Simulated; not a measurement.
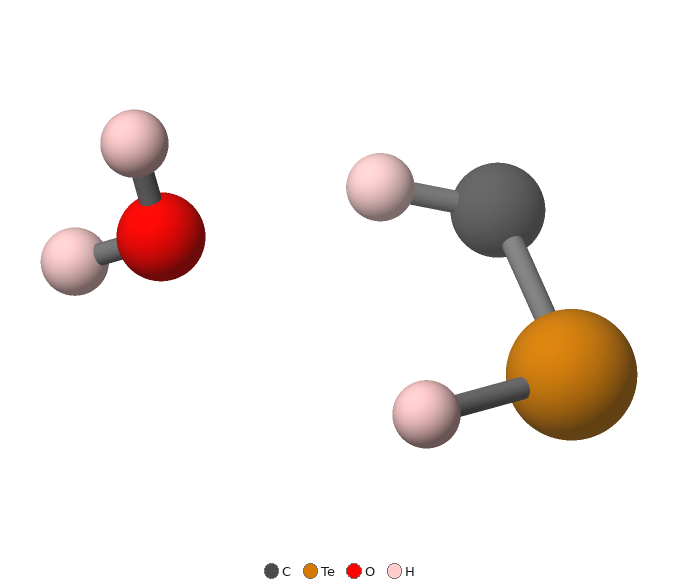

A ball-and-stick model of a molecule. Every bond is drawn as one stick, whatever its order.

The geometry was computed by an optimisation with PBE0-D4/def2-TZVP. No frequency run is at hand to confirm it as a minimum.

> Which formula does it have?

CH4OTe, 7 atoms: 1 carbon, 4 hydrogen, 1 oxygen and 1 tellurium. Judged by distances it falls into 2 fragments: CH2Te, H2O.

> What is the point group of this geometry?

Cs.

> How many bonds of each kind are drawn?

2 O–H, 1 C–Te, 1 C–H, 1 Te–H. Sticks follow a distance rule.

> How many sets of symmetry-equivalent atoms are there?

6: 1 C, 1 Te, 1 O, 1 H, 2 H, 1 H.

Run time: the PBE0-D4/def2-TZVP run behind this (7 atoms in its input) took 91 s of wall time on 2 threads of Arm Neoverse V2. The host was shared, so the time is rough. The program was a development build.
